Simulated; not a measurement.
# Molecular dynamics of MgH$_{20}$Cl$_{2}$O$_{10}$ (part 1 of 2)

MgH$_{20}$Cl$_{2}$O$_{10}$ (disordered cell, 33 atoms in the cell), computed with DFT PBE, scalar-relativistic, plane waves, PAW, no spin polarisation.

It belongs to a series of runs on one base structure; here: dynamics from the start. Figures and captions count atoms from 1; the log counts them from 0 in places.

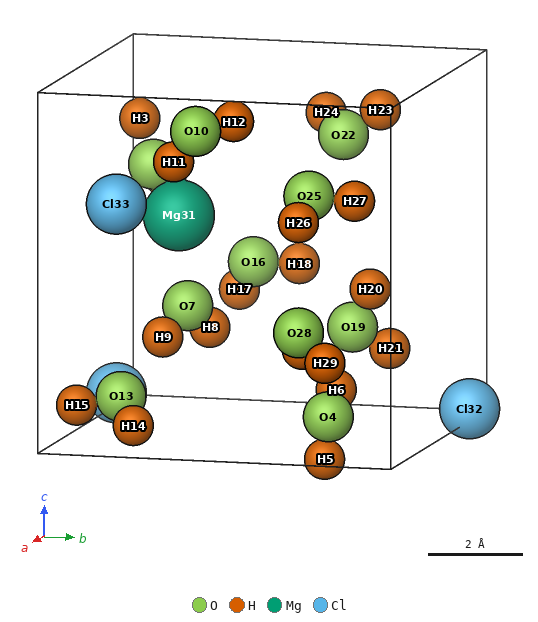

*The structure as given in the input (spheres-only view of the cell of the calculation, seen slightly off an axis; atoms are numbered from 1 in the order of the input).*

### Key numbers

```json
{"quantity": "outcome", "value": "finished"}
{"quantity": "mean temperature over the second half", "value": "469 K"}
{"quantity": "trajectory", "value": "300 steps, 150 fs"}
{"quantity": "ensemble", "value": "nvt_langevin"}
{"quantity": "temperature in the input", "value": "500.0 K"}
{"quantity": "time step", "value": "0.5 fs"}
{"quantity": "electrons treated", "value": "104"}
{"quantity": "potential energy (free energy of the electrons) (last step)", "value": "−10082.3962 eV"}
{"quantity": "Fermi energy (last step)", "value": "−0.485 eV"}
{"quantity": "largest force (length of the vector) (last step)", "value": "4.103 eV/Å"}
{"quantity": "hardware", "value": "1 thread of Arm Neoverse V2, 24 GiB of memory available, shared host"}
{"quantity": "wall time", "value": "11 min"}
{"quantity": "peak memory", "value": "0.48 GiB"}
```

### Remarks

The k-point mesh may be coarse for a cell of this size, so the results may not be converged. So short a trajectory is not equilibrated. The logged temperature at the start can lie below the typed one, since it is counted over all degrees of freedom.

### The input
```yaml
crystal:
  lattice:
    - [7.806832, 0.0, 0.0]
    - [0.0, 7.806832, 0.0]
    - [0.0, 0.0, 7.806832]
  atoms:
    - { symbol: O, position: [0.3058372, 0.13984691, 0.6948553] }
    - { symbol: H, position: [0.19302533, 0.14395592, 0.64056542] }
    - { symbol: H, position: [0.28579836, 0.0956369, 0.8165719] }
    - { symbol: O, position: [0.67835021, 0.73578784, 0.0817858] }
    - { symbol: H, position: [0.65487652, 0.71883322, -0.04044827] }
    - { symbol: H, position: [0.56350689, 0.72709372, 0.13821539] }
    - { symbol: O, position: [0.50528557, 0.2908271, 0.34201475] }
    - { symbol: H, position: [0.41214262, 0.32820502, 0.2684445] }
    - { symbol: H, position: [0.59960294, 0.24567405, 0.26847126] }
    - { symbol: O, position: [0.94361963, 0.43201825, 0.90259376] }
    - { symbol: H, position: [0.90209584, 0.35834737, 0.80818724] }
    - { symbol: H, position: [0.84969156, 0.51390636, 0.91822191] }
    - { symbol: O, position: [0.74872378, 0.16791793, 0.12447337] }
    - { symbol: H, position: [0.83966767, 0.22728327, 0.06140657] }
    - { symbol: H, position: [0.7644799, 0.04628313, 0.09777284] }
    - { symbol: O, position: [0.15239405, 0.38104549, 0.41041803] }
    - { symbol: H, position: [0.08543245, 0.32349344, 0.32081449] }
    - { symbol: H, position: [0.11251972, 0.50054513, 0.4040388] }
    - { symbol: O, position: [0.37398733, 0.72200032, 0.28025028] }
    - { symbol: H, position: [0.39843474, 0.7783583, 0.39216735] }
    - { symbol: H, position: [0.31096388, 0.81010551, 0.21470839] }
    - { symbol: O, position: [0.22754532, 0.65646984, 0.78705148] }
    - { symbol: H, position: [0.22044335, 0.7591376, 0.85929621] }
    - { symbol: H, position: [0.13531556, 0.58253714, 0.83010287] }
    - { symbol: O, position: [0.71115487, 0.68969786, 0.69668813] }
    - { symbol: H, position: [0.82540515, 0.69116139, 0.64222851] }
    - { symbol: H, position: [0.67548081, 0.8092623, 0.68199477] }
    - { symbol: O, position: [0.95401596, 0.72625109, 0.35871606] }
    - { symbol: H, position: [1.01092946, 0.81638445, 0.28770875] }
    - { symbol: H, position: [0.84495176, 0.70688052, 0.29480531] }
    - { symbol: Mg, position: [0.49604034, 0.26332503, 0.58975739] }
    - { symbol: Cl, position: [0.21118552, 0.0091534, 0.04007758] }
    - { symbol: Cl, position: [0.75410086, 0.15627411, 0.65796076] }
basis:
  ecutwfc: 420.0
kpoints:
  mp_grid: { grid: [1, 1, 1] }
hamiltonian:
  xc: pbe
scf:
  occupations: { method: fermi_dirac, width: 0.05 }
  lower_state_search: "off"
md:
  timestep: 0.5
  n_steps: 300
  ensemble: nvt_langevin
  temperature: 500.0
  initial_velocities: maxwell_boltzmann
  seed: 439270
  friction: 0.02
```

Run as:
```bash
dft run input.yaml --threads 1 --pin off --max-ram 3072MiB --backend cpu --events-out ev --progress --plain --runs-dir out
```

### Output
```
Warning: md: disabling space-group detection — thermal motion breaks the input geometry's symmetry, so no spatial operation reduces the k-mesh or symmetrises the density; time reversal is kept, so that k and −k are solved as one point where they differ and the mesh holds both, and exact exchange and, on two spinor components, a DFT+U term hold to it where the run has them: on two components no moment then forms, and a state that bears one, which a typed moment (crystal.atoms[].spin; refused beside efield: under a hybrid functional) reaches, can lie lower, under hf by electronvolts; crystal.symmetry.detect: false (a key that needs symmetry detection or time reversal refuses this as the deck is read) with time_reversal: false beside it drops time reversal too
Engine: dft, aarch64-unknown-linux-gnu
Pseudopotentials: kind: paw
Pseudopotential: O, paw, valence charge 6, recommended cutoff 420 eV (normal), O.paw
Pseudopotential: H, paw, valence charge 1, recommended cutoff 420 eV (normal), H.paw
Pseudopotential: Mg, paw, valence charge 10, recommended cutoff 420 eV (normal), Mg.paw
Pseudopotential: Cl, paw, valence charge 7, recommended cutoff 420 eV (normal), Cl.paw
Functional definition: PBE
  parameter kappa = 0.804
  parameter beta = 0.06672455060314922
  exchange = pbe_x(kappa = kappa, mu = beta*pi^2/3)
  correlation = pbe_c(beta = beta)
Crystal: 33 atoms, lattice volume = 475.800 Å³
Basis set: ecut = 420 eV, 9315 PW (Γ), exchange–correlation on 108×108×108 points (8 copies of the dense FFT grid, shifted against one another)
Bands: 85, of which v1, the nominal top of the filled ones, is band 52 counted from 1 (51 counted from 0)
Symmetry: 1 space group operations
k-points: 1
Non-local potential: O, projectors of the file, l = 0: 2, l = 1: 2, l = 2: 1
Non-local potential: H, projectors of the file, l = 0: 2, l = 1: 1
Non-local potential: Mg, projectors of the file, l = 0: 3, l = 1: 2, l = 2: 1
Non-local potential: Cl, projectors of the file, l = 0: 2, l = 1: 2, l = 2: 2
PAW form: soft (Blöchl's): semilocal exchange-correlation on the pseudo side does not see the compensation charge
PAW one-centre angular grid: O, 110 points (default); XC on 64 Gauss nodes
PAW one-centre angular grid: H, 110 points (default); XC on 64 Gauss nodes
PAW one-centre angular grid: Mg, 110 points (default); XC on 64 Gauss nodes
PAW one-centre angular grid: Cl, 110 points (default); XC on 64 Gauss nodes
Initial density: superposition of atomic densities (neutral atoms: chi_scale 0, normalization atom), corrected by the library's trained network
Initial wavefunctions: pseudopotential atomic-orbital guess
Functional: x = pbe(κ = 0.804, μ = 0.2195149727645171), c = pbe(β = 0.06672455060314922)
SCF iter   1: F=—  HF=-10083.205341 eV  |F-HF|=—  |Δ(HF+E_count)|=         —  Δρ=2.23e-3  dr2=3.34e-2  ethr=1.77e-3  ⟨swp⟩=5.0  Hψ=358  notcnv=0  defer=25
preconditioner: auto → Resta (q_TF=auto, 2.118 Å⁻¹)  ε∞=2.1  [insulator: Δε(μ)=3.614 eV  Ē_g=15.930 eV  σ=0.050 eV  W_gap=1.00  n_scr=80 (ndim 8)  ℏωp=16.7 eV  f_vac=0.320  D(μ)=0.00/eV (n_scr^D=0)  ε∞_Penn≈2.1]
SCF iter   2: F=—  HF=-10083.191420 eV  |F-HF|=—  |Δ(HF+E_count)|=   1.39e-2  Δρ=1.09e-3  dr2=5.95e-3  ethr=3.21e-5  ⟨swp⟩=2.0  Hψ=130  notcnv=0  defer=25
SCF iter   3: F=—  HF=-10083.189088 eV  |F-HF|=—  |Δ(HF+E_count)|=   2.33e-3  Δρ=4.85e-4  dr2=1.60e-3  ethr=5.72e-6  ⟨swp⟩=2.0  Hψ=115  notcnv=0  defer=25
SCF iter   4: F=—  HF=-10083.188679 eV  |F-HF|=—  |Δ(HF+E_count)|=   4.08e-4  Δρ=1.86e-4  dr2=1.89e-4  ethr=1.54e-6  ⟨swp⟩=2.0  Hψ=104  notcnv=0  defer=25
SCF iter   5: F=—  HF=-10083.188696 eV  |F-HF|=—  |Δ(HF+E_count)|=   1.64e-5  Δρ=5.22e-5  dr2=1.37e-5  ethr=1.82e-7  ⟨swp⟩=2.0  Hψ=103  notcnv=0  defer=25
SCF iter   6: F=—  HF=-10083.189365 eV  |F-HF|=—  |Δ(HF+E_count)|=   6.69e-4  Δρ=2.18e-5  dr2=1.92e-6  ethr=1.32e-8  ⟨swp⟩=2.0  Hψ=109  notcnv=0  defer=25
SCF iter   7: F=—  HF=-10083.189365 eV  |F-HF|=—  |Δ(HF+E_count)|=   7.29e-8  Δρ=9.92e-6  dr2=3.41e-7  ethr=1.84e-9  ⟨swp⟩=2.0  Hψ=108  notcnv=0  defer=25
SCF iter   8: F=-10083.189365 eV  HF=-10083.189365 eV  |F-HF|=1.42e-8  |Δ(HF+E_count)|=   1.32e-8  Δρ=1.66e-6  dr2=1.50e-8  ethr=3.17e-11  ⟨swp⟩=4.0  Hψ=298  notcnv=0
SCF 1 converged in 8 iterations: F = -10083.189365 eV  dr2 = 1.50e-8
  greatest PAW one-centre occupation: 1.000 electrons in one spin orbital (limit 2), on the Mg atom at site 30 (counted from 0), in its partial waves of l = 0
md step     0: t =     0.00 fs  T =   484.8 K  F+E_penalty+E_count = -10083.18936464 eV  E_kin = 2.068160 eV  (8 SCF iters)
Initial density: handed on by an earlier stage of this run
Initial wavefunctions: those handed on with the density
iter 1 solved again at ethr=1.65e-5 eV; its pass at ethr=3.10e-3 eV (dr2=1.72e-2 eV) is discarded
SCF iter   1: F=—  HF=-10083.183692 eV  |F-HF|=—  |Δ(HF+E_count)|=         —  Δρ=2.99e-3  dr2=1.81e-2  ethr=1.65e-5  ⟨swp⟩=7.0  Hψ=419  notcnv=0
preconditioner: auto → Resta (q_TF=auto, 2.118 Å⁻¹)  ε∞=2.1  [insulator: Δε(μ)=3.595 eV  Ē_g=15.960 eV  σ=0.050 eV  W_gap=1.00  n_scr=80 (ndim 8)  ℏωp=16.7 eV  f_vac=0.323  D(μ)=0.00/eV (n_scr^D=0)  ε∞_Penn≈2.1]
SCF iter   2: F=—  HF=-10083.181315 eV  |F-HF|=—  |Δ(HF+E_count)|=   2.38e-3  Δρ=1.32e-3  dr2=2.92e-3  ethr=1.65e-5  ⟨swp⟩=2.0  Hψ=124  notcnv=0
SCF iter   3: F=—  HF=-10083.181397 eV  |F-HF|=—  |Δ(HF+E_count)|=   8.20e-5  Δρ=6.03e-4  dr2=6.37e-4  ethr=2.81e-6  ⟨swp⟩=2.0  Hψ=115  notcnv=0
SCF iter   4: F=—  HF=-10083.181511 eV  |F-HF|=—  |Δ(HF+E_count)|=   1.14e-4  Δρ=6.34e-5  dr2=2.15e-5  ethr=6.12e-7  ⟨swp⟩=2.0  Hψ=119  notcnv=0
SCF iter   5: F=—  HF=-10083.182158 eV  |F-HF|=—  |Δ(HF+E_count)|=   6.47e-4  Δρ=3.94e-5  dr2=6.24e-6  ethr=2.07e-8  ⟨swp⟩=2.0  Hψ=132  notcnv=0
SCF iter   6: F=—  HF=-10083.182158 eV  |F-HF|=—  |Δ(HF+E_count)|=   5.27e-7  Δρ=1.35e-5  dr2=6.89e-7  ethr=6.00e-9  ⟨swp⟩=2.0  Hψ=125  notcnv=0
SCF iter   7: F=—  HF=-10083.182158 eV  |F-HF|=—  |Δ(HF+E_count)|=   6.07e-8  Δρ=2.91e-6  dr2=4.02e-8  ethr=6.62e-10  ⟨swp⟩=2.0  Hψ=125  notcnv=0
SCF iter   8: F=-10083.182158 eV  HF=-10083.182158 eV  |F-HF|=1.89e-9  |Δ(HF+E_count)|=   1.65e-8  Δρ=8.88e-7  dr2=3.26e-9  ethr=3.17e-11  ⟨swp⟩=4.0  Hψ=241  notcnv=0
SCF 2 converged in 8 iterations: F = -10083.182158 eV  dr2 = 3.26e-9
md step     1: t =     0.50 fs  T =   500.6 K  F+E_penalty+E_count = -10083.18215759 eV  E_kin = 2.135175 eV  (8 SCF iters)
[... from here on the SCF iterations and repeated set-up lines of each step are left out, up to the last step ...]
md step     2: t =     1.00 fs  T =   487.7 K  F+E_penalty+E_count = -10083.08493271 eV  E_kin = 2.080387 eV  (8 SCF iters)
md step     3: t =     1.50 fs  T =   450.4 K  F+E_penalty+E_count = -10082.92758952 eV  E_kin = 1.921018 eV  (8 SCF iters)
md step     4: t =     2.00 fs  T =   421.8 K  F+E_penalty+E_count = -10082.77996979 eV  E_kin = 1.799280 eV  (7 SCF iters)
md step     5: t =     2.50 fs  T =   419.5 K  F+E_penalty+E_count = -10082.70848148 eV  E_kin = 1.789497 eV  (6 SCF iters)
md step     6: t =     3.00 fs  T =   439.1 K  F+E_penalty+E_count = -10082.72490610 eV  E_kin = 1.873130 eV  (6 SCF iters)
md step     7: t =     3.50 fs  T =   452.4 K  F+E_penalty+E_count = -10082.80241466 eV  E_kin = 1.929757 eV  (6 SCF iters)
md step     8: t =     4.00 fs  T =   482.3 K  F+E_penalty+E_count = -10082.88871502 eV  E_kin = 2.057433 eV  (6 SCF iters)
md step     9: t =     4.50 fs  T =   492.3 K  F+E_penalty+E_count = -10082.92710097 eV  E_kin = 2.099910 eV  (6 SCF iters)
md step    10: t =     5.00 fs  T =   489.1 K  F+E_penalty+E_count = -10082.88705792 eV  E_kin = 2.086083 eV  (8 SCF iters)
md step    11: t =     5.50 fs  T =   477.3 K  F+E_penalty+E_count = -10082.77480523 eV  E_kin = 2.036069 eV  (6 SCF iters)
md step    12: t =     6.00 fs  T =   442.7 K  F+E_penalty+E_count = -10082.62986625 eV  E_kin = 1.888352 eV  (6 SCF iters)
md step    13: t =     6.50 fs  T =   401.8 K  F+E_penalty+E_count = -10082.49966519 eV  E_kin = 1.713858 eV  (6 SCF iters)
md step    14: t =     7.00 fs  T =   381.0 K  F+E_penalty+E_count = -10082.42523508 eV  E_kin = 1.625081 eV  (6 SCF iters)
md step    15: t =     7.50 fs  T =   371.8 K  F+E_penalty+E_count = -10082.42467047 eV  E_kin = 1.585883 eV  (6 SCF iters)
md step    16: t =     8.00 fs  T =   398.4 K  F+E_penalty+E_count = -10082.48432262 eV  E_kin = 1.699620 eV  (6 SCF iters)
md step    17: t =     8.50 fs  T =   439.3 K  F+E_penalty+E_count = -10082.55778657 eV  E_kin = 1.873854 eV  (6 SCF iters)
md step    18: t =     9.00 fs  T =   440.4 K  F+E_penalty+E_count = -10082.58676809 eV  E_kin = 1.878751 eV  (6 SCF iters)
md step    19: t =     9.50 fs  T =   442.2 K  F+E_penalty+E_count = -10082.54400952 eV  E_kin = 1.886178 eV  (6 SCF iters)
md step    20: t =    10.00 fs  T =   417.7 K  F+E_penalty+E_count = -10082.42416850 eV  E_kin = 1.781815 eV  (8 SCF iters)
md step    21: t =    10.50 fs  T =   389.7 K  F+E_penalty+E_count = -10082.25950856 eV  E_kin = 1.662178 eV  (6 SCF iters)
md step    22: t =    11.00 fs  T =   344.2 K  F+E_penalty+E_count = -10082.11281263 eV  E_kin = 1.468011 eV  (6 SCF iters)
md step    23: t =    11.50 fs  T =   341.3 K  F+E_penalty+E_count = -10082.06284890 eV  E_kin = 1.455880 eV  (6 SCF iters)
md step    24: t =    12.00 fs  T =   361.4 K  F+E_penalty+E_count = -10082.12431382 eV  E_kin = 1.541378 eV  (6 SCF iters)
md step    25: t =    12.50 fs  T =   391.2 K  F+E_penalty+E_count = -10082.22934877 eV  E_kin = 1.668802 eV  (6 SCF iters)
md step    26: t =    13.00 fs  T =   413.4 K  F+E_penalty+E_count = -10082.30112674 eV  E_kin = 1.763239 eV  (6 SCF iters)
md step    27: t =    13.50 fs  T =   400.3 K  F+E_penalty+E_count = -10082.29370352 eV  E_kin = 1.707642 eV  (6 SCF iters)
md step    28: t =    14.00 fs  T =   365.5 K  F+E_penalty+E_count = -10082.20847317 eV  E_kin = 1.558894 eV  (6 SCF iters)
md step    29: t =    14.50 fs  T =   331.0 K  F+E_penalty+E_count = -10082.08309015 eV  E_kin = 1.411821 eV  (6 SCF iters)
md step    30: t =    15.00 fs  T =   287.6 K  F+E_penalty+E_count = -10081.96834682 eV  E_kin = 1.226748 eV  (7 SCF iters)
md step    31: t =    15.50 fs  T =   272.6 K  F+E_penalty+E_count = -10081.91276373 eV  E_kin = 1.162860 eV  (6 SCF iters)
md step    32: t =    16.00 fs  T =   286.1 K  F+E_penalty+E_count = -10081.92597979 eV  E_kin = 1.220595 eV  (6 SCF iters)
md step    33: t =    16.50 fs  T =   298.1 K  F+E_penalty+E_count = -10082.00000853 eV  E_kin = 1.271414 eV  (6 SCF iters)
md step    34: t =    17.00 fs  T =   306.7 K  F+E_penalty+E_count = -10082.10955960 eV  E_kin = 1.308148 eV  (6 SCF iters)
md step    35: t =    17.50 fs  T =   360.4 K  F+E_penalty+E_count = -10082.21408367 eV  E_kin = 1.537230 eV  (6 SCF iters)
md step    36: t =    18.00 fs  T =   356.2 K  F+E_penalty+E_count = -10082.26836815 eV  E_kin = 1.519244 eV  (6 SCF iters)
md step    37: t =    18.50 fs  T =   337.1 K  F+E_penalty+E_count = -10082.25604292 eV  E_kin = 1.438104 eV  (6 SCF iters)
md step    38: t =    19.00 fs  T =   329.4 K  F+E_penalty+E_count = -10082.18776598 eV  E_kin = 1.405080 eV  (6 SCF iters)
md step    39: t =    19.50 fs  T =   312.8 K  F+E_penalty+E_count = -10082.09198368 eV  E_kin = 1.334361 eV  (6 SCF iters)
md step    40: t =    20.00 fs  T =   285.3 K  F+E_penalty+E_count = -10082.02798520 eV  E_kin = 1.217108 eV  (7 SCF iters)
md step    41: t =    20.50 fs  T =   293.4 K  F+E_penalty+E_count = -10082.03873887 eV  E_kin = 1.251502 eV  (6 SCF iters)
md step    42: t =    21.00 fs  T =   330.5 K  F+E_penalty+E_count = -10082.11666502 eV  E_kin = 1.409840 eV  (6 SCF iters)
md step    43: t =    21.50 fs  T =   362.5 K  F+E_penalty+E_count = -10082.22591255 eV  E_kin = 1.546424 eV  (6 SCF iters)
md step    44: t =    22.00 fs  T =   397.2 K  F+E_penalty+E_count = -10082.30800177 eV  E_kin = 1.694492 eV  (6 SCF iters)
md step    45: t =    22.50 fs  T =   384.6 K  F+E_penalty+E_count = -10082.31603067 eV  E_kin = 1.640500 eV  (6 SCF iters)
md step    46: t =    23.00 fs  T =   360.7 K  F+E_penalty+E_count = -10082.24370251 eV  E_kin = 1.538426 eV  (6 SCF iters)
md step    47: t =    23.50 fs  T =   330.0 K  F+E_penalty+E_count = -10082.12440710 eV  E_kin = 1.407723 eV  (6 SCF iters)
md step    48: t =    24.00 fs  T =   334.0 K  F+E_penalty+E_count = -10082.00581214 eV  E_kin = 1.424576 eV  (6 SCF iters)
md step    49: t =    24.50 fs  T =   305.7 K  F+E_penalty+E_count = -10081.93173057 eV  E_kin = 1.303894 eV  (6 SCF iters)
```
